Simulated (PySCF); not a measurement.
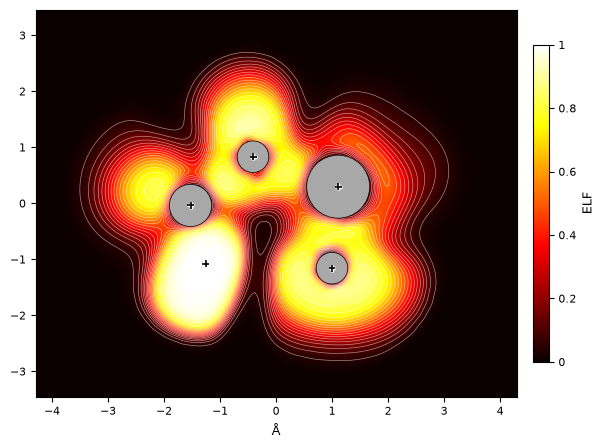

The ELF on a plane through atoms (crosses mark nuclei in the plane; grey discs cover the cores).

Computed with PySCF, PBE0/pcSseg-1, SCF density, gas phase, non-relativistic.

Candidates:
A. C$_{3}$H$_{8}$SSi (SMILES [SiH3]SC1CC1)
B. C$_{2}$H$_{6}$O$_{3}$S (SMILES COS(C)(=O)=O)
C. C$_{9}$H$_{10}$O (SMILES c1ccc(C2COC2)cc1)

Question: Which candidate gave the map?

Answer: Candidate B: C$_{2}$H$_{6}$O$_{3}$S on the plane of atoms O2, S3 and O6, which holds C, O, S and H. C–O (1.42 Å): the ELF peaks at about 0.90 between the atoms, as expected for a shared but strongly polarised pair. S–O (1.46 Å): the ELF peaks at about 0.80 between the atoms, as expected for a short, strongly polar bond.

Run times: 3 timed runs behind this (PBE0/pcSseg-1 NMR shielding; inputs of 12 to 20 atoms) needed 16 to 80 s of wall time each, on one thread of Arm Neoverse N1 or Arm Neoverse V1. The hosts were shared with other jobs.
